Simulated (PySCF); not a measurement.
# Spin–spin coupling calculation, with input and output: BH$_{7}$O$_{2}$

System: BH$_{7}$O$_{2}$.
Method: B3LYP/pcJ-1 indirect spin-spin coupling, non-relativistic, gas phase (PySCF 2.14.0).

The geometry comes from this level: PBE0-D3(BJ)/def2-SVPD. Figures and captions count atoms from 1; the log counts them from 0 in places.

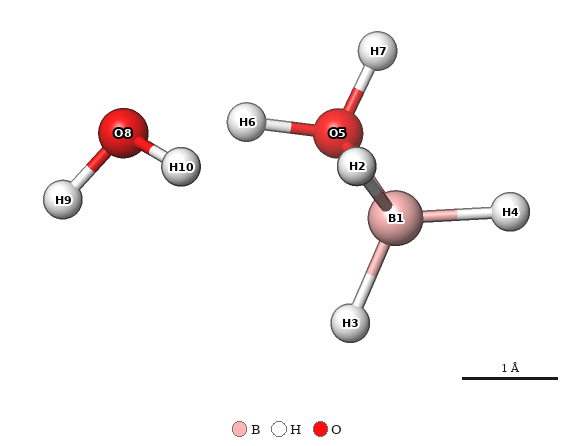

The structure (ball-and-stick view, seen at a tilt; atoms are numbered from 1 in the order of the input). Bond lengths as drawn: B–H 1.21 to 1.23 Å, B–O 1.63 Å and H–O 0.96 to 1.00 Å.

**Input**
```
{"job": {"kind": "j", "xc": "B3LYP", "basis": "pcJ-1"}, "charge": 0, "multiplicity": 1, "parts": [{"atoms": "0-3", "charge": 0, "multiplicity": 1}, {"atoms": "4-6", "charge": 0, "multiplicity": 1}, {"atoms": "7-9", "charge": 0, "multiplicity": 1}]}
B     -0.654098     0.569283     1.068716
H     -1.742041    -0.006897     1.161059
H     -0.740374     1.779231     1.171672
H      0.004882     0.177334     0.127315
O      0.176589     0.122032     2.396370
H     -0.459170     0.249299     3.152576
H      0.409389    -0.811246     2.350794
O     -1.967711     0.553914     3.767564
H     -2.124443     1.426814     4.139861
H     -2.298024     0.590915     2.852287
```

The first line tells a small driver script what to run in PySCF; the rest is the geometry in Å.

Hardware: 1 CPU thread, shared host.

Run as:
```bash
OMP_NUM_THREADS=1 python <driver script> task.json out
```

**What the program printed**
```
coarse grid: 7600 points
cycle   1  E = -179.3661678483  dE = -2.602e-03  |g| = 8.146e-01  |ddm| = 1.957e+00
cycle   2  E = -179.2760472109  dE =  9.012e-02  |g| = 1.114e+00  |ddm| = 1.183e+00
cycle   3  E = -179.4850817864  dE = -2.090e-01  |g| = 8.073e-02  |ddm| = 7.316e-01
cycle   4  E = -179.4864446535  dE = -1.363e-03  |g| = 2.704e-02  |ddm| = 7.986e-02
cycle   5  E = -179.4866250597  dE = -1.804e-04  |g| = 8.023e-03  |ddm| = 2.543e-02
cycle   6  E = -179.4866342299  dE = -9.170e-06  |g| = 3.261e-03  |ddm| = 5.546e-03
cycle   7  E = -179.4866360898  dE = -1.860e-06  |g| = 2.330e-04  |ddm| = 1.738e-03
final grid: 71232 points
cycle   8  E = -179.5232323053  dE = -1.240e-04  |g| = 2.992e-03  |ddm| = 1.558e-02
cycle   9  E = -179.5232325816  dE = -2.762e-07  |g| = 1.802e-03  |ddm| = 2.379e-03
cycle  10  E = -179.5232329272  dE = -3.456e-07  |g| = 1.157e-03  |ddm| = 1.451e-03
cycle  11  E = -179.5232331363  dE = -2.091e-07  |g| = 1.658e-04  |ddm| = 6.327e-04
cycle  12  E = -179.5232331426  dE = -6.327e-09  |g| = 2.631e-05  |ddm| = 1.525e-04
cycle  13  E = -179.5232331428  dE = -1.866e-10  |g| = 8.746e-06  |ddm| = 2.689e-05
converged SCF energy = -179.5232331428

Indirect spin-spin couplings (Hz)
  i      j    bonds     total        FC       PSO       DSO        SD
  0 B    1 H    1    104.012   103.888    -0.633     0.662     0.095
  0 B    2 H    1    121.022   120.941    -0.705     0.606     0.179
  0 B    3 H    1    126.779   126.727    -0.712     0.567     0.197
  0 B    4 O    1      8.963    11.001    -0.935    -0.074    -1.029
  0 B    5 H    2     -1.601    -1.660     0.388    -0.391     0.063
  0 B    6 H    2     -1.529    -1.572     0.702    -0.728     0.070
  0 B    7 O   99     -1.696    -1.656    -0.113     0.003     0.070
  0 B    9 H   99     -1.653    -1.525    -0.641     0.652    -0.138
  1 H    2 H    2     -3.111    -3.064     1.250    -1.297         -
  1 H    3 H    2     -8.570    -8.509     1.268    -1.329         -
  1 H    4 O    2     -1.418    -1.361    -0.169     0.065     0.047
  1 H    5 H    3      0.970     1.128    -0.484     0.326         -
  1 H    6 H    3     -0.633    -0.399     0.683    -0.918         -
  1 H    7 O   99     -6.097    -6.135     0.093    -0.050    -0.005
  1 H    9 H   99     -0.766    -1.301    -3.677     4.213         -
  2 H    3 H    2     -9.340    -9.260     1.481    -1.561         -
  2 H    4 O    2    -11.010   -10.854    -0.205     0.021     0.027
  2 H    5 H    3      0.192     0.342     0.236    -0.386         -
  2 H    6 H    3      9.868    10.036     3.213    -3.381         -
  2 H    7 O   99      0.217     0.205    -0.041     0.014     0.038
  2 H    8 H   99     -0.209    -0.117    -0.079    -0.014         -
  2 H    9 H   99     -0.297    -0.406    -1.452     1.561         -
  3 H    4 O    2     -7.611    -7.508    -0.199     0.051     0.045
  3 H    5 H    3      7.409     7.546     2.745    -2.882         -
  3 H    6 H    3      1.173     1.320     0.275    -0.422         -
  3 H    7 O   99     -0.498    -0.510    -0.140     0.139     0.013
  3 H    8 H   99     -0.382    -0.237     1.220    -1.364         -
  3 H    9 H   99     -1.051    -1.029     0.368    -0.391         -
  4 O    5 H    1    -84.361   -78.774    -5.519    -0.317     0.248
  4 O    6 H    1    -89.658   -78.913   -10.521    -0.225    -0.000
  4 O    7 O   99      5.050     5.288    -0.416     0.001     0.177
  4 O    8 H   99      0.340     0.280    -0.118     0.198    -0.020
  4 O    9 H   99      0.918     0.784     0.111    -0.043     0.067
  5 H    6 H    2     -7.258    -7.515     6.302    -6.045         -
  5 H    7 O   99      6.284     6.103     0.982    -0.574    -0.226
  5 H    8 H   99     -0.378    -0.208     0.816    -0.986         -
  5 H    9 H   99     -0.446    -0.415    -2.120     2.089         -
  6 H    7 O   99      0.537     0.441    -0.073     0.158     0.011
  6 H    8 H   99     -0.338    -0.082     2.317    -2.572         -
  6 H    9 H   99     -0.257     0.005     0.999    -1.261         -
  7 O    8 H    1    -81.013   -68.635   -12.007    -0.132    -0.238
  7 O    9 H    1    -78.847   -68.913    -9.680    -0.157    -0.098

== part 1 alone, relaxed ==
coarse grid: 2952 points
cycle   1  E = -26.6061677771  dE = -2.527e-01  |g| = 9.710e-02  |ddm| = 1.273e+00
cycle   2  E = -26.6088238079  dE = -2.656e-03  |g| = 3.533e-02  |ddm| = 1.460e-01
cycle   3  E = -26.6092474870  dE = -4.237e-04  |g| = 1.328e-02  |ddm| = 4.532e-02
cycle   4  E = -26.6093059187  dE = -5.843e-05  |g| = 5.313e-04  |ddm| = 1.190e-02
cycle   5  E = -26.6093059998  dE = -8.102e-08  |g| = 9.186e-06  |ddm| = 5.563e-04
final grid: 27328 points
cycle   6  E = -26.6161378894  dE = -1.676e-05  |g| = 1.225e-03  |ddm| = 4.645e-03
cycle   7  E = -26.6161380545  dE = -1.651e-07  |g| = 4.650e-04  |ddm| = 1.133e-03
cycle   8  E = -26.6161381203  dE = -6.578e-08  |g| = 1.649e-04  |ddm| = 5.506e-04
cycle   9  E = -26.6161381290  dE = -8.754e-09  |g| = 2.681e-06  |ddm| = 1.433e-04
cycle  10  E = -26.6161381290  dE = -3.020e-12  |g| = 5.995e-07  |ddm| = 4.603e-06
converged SCF energy = -26.6161381290

Indirect spin-spin couplings (Hz)
  i      j    bonds     total        FC       PSO       DSO        SD
  0 B    1 H    1    141.578   142.695    -1.633    -0.064     0.581
  0 B    2 H    1    141.582   142.698    -1.633    -0.064     0.581
  0 B    3 H    1    141.580   142.696    -1.633    -0.064     0.581
  1 H    2 H    2      3.312     3.514     2.127    -2.494     0.165
  1 H    3 H    2      3.309     3.511     2.127    -2.494     0.165
  2 H    3 H    2      3.313     3.515     2.127    -2.494     0.165

== part 2 alone, relaxed ==
coarse grid: 2328 points
cycle   1  E = -76.3259577433  dE =  1.318e-02  |g| = 7.132e-01  |ddm| = 9.769e-01
cycle   2  E = -76.2352207295  dE =  9.074e-02  |g| = 1.028e+00  |ddm| = 8.167e-01
cycle   3  E = -76.4126996323  dE = -1.775e-01  |g| = 2.629e-02  |ddm| = 4.964e-01
cycle   4  E = -76.4128068536  dE = -1.072e-04  |g| = 4.480e-03  |ddm| = 1.216e-02
cycle   5  E = -76.4128094497  dE = -2.596e-06  |g| = 3.966e-04  |ddm| = 1.733e-03
final grid: 21952 points
cycle   6  E = -76.4283543480  dE = -4.342e-05  |g| = 1.626e-03  |ddm| = 4.683e-03
cycle   7  E = -76.4283542888  dE =  5.918e-08  |g| = 1.303e-03  |ddm| = 1.052e-03
cycle   8  E = -76.4283545141  dE = -2.253e-07  |g| = 5.607e-04  |ddm| = 7.972e-04
cycle   9  E = -76.4283545608  dE = -4.669e-08  |g| = 6.167e-06  |ddm| = 2.348e-04
cycle  10  E = -76.4283545608  dE = -6.736e-12  |g| = 1.291e-06  |ddm| = 4.303e-06
converged SCF energy = -76.4283545608

Indirect spin-spin couplings (Hz)
  i      j    bonds     total        FC       PSO       DSO        SD
  0 O    1 H    1    -70.330   -56.724   -13.254    -0.065    -0.286
  0 O    2 H    1    -70.331   -56.726   -13.254    -0.065    -0.286
  1 H    2 H    2     -7.380    -9.756     8.752    -7.197     0.820

== part 3 alone, relaxed ==
coarse grid: 2328 points
cycle   1  E = -76.3259577433  dE =  1.318e-02  |g| = 7.132e-01  |ddm| = 9.769e-01
cycle   2  E = -76.2352207295  dE =  9.074e-02  |g| = 1.028e+00  |ddm| = 8.167e-01
cycle   3  E = -76.4126996323  dE = -1.775e-01  |g| = 2.629e-02  |ddm| = 4.964e-01
cycle   4  E = -76.4128068536  dE = -1.072e-04  |g| = 4.480e-03  |ddm| = 1.216e-02
cycle   5  E = -76.4128094497  dE = -2.596e-06  |g| = 3.966e-04  |ddm| = 1.733e-03
final grid: 21952 points
cycle   6  E = -76.4283543480  dE = -4.342e-05  |g| = 1.626e-03  |ddm| = 4.683e-03
cycle   7  E = -76.4283542888  dE =  5.918e-08  |g| = 1.303e-03  |ddm| = 1.052e-03
cycle   8  E = -76.4283545141  dE = -2.253e-07  |g| = 5.607e-04  |ddm| = 7.972e-04
cycle   9  E = -76.4283545608  dE = -4.669e-08  |g| = 6.167e-06  |ddm| = 2.348e-04
cycle  10  E = -76.4283545608  dE = -6.736e-12  |g| = 1.291e-06  |ddm| = 4.303e-06
converged SCF energy = -76.4283545608

Indirect spin-spin couplings (Hz)
  i      j    bonds     total        FC       PSO       DSO        SD
  0 O    1 H    1    -70.314   -56.708   -13.254    -0.065    -0.286
  0 O    2 H    1    -70.315   -56.710   -13.254    -0.065    -0.286
```

**Summary**

| quantity | value |
| --- | --- |
| outcome | converged |
| total energy | −179.523233 hartree |
| HOMO | −7.87 eV |
| LUMO | −0.01 eV |
| dipole moment | 3.50 D |
| wall time | 10 s |
| peak memory | 0.67 GiB |

Hardware used: one thread of Arm Neoverse V2. The machine was shared with other jobs.
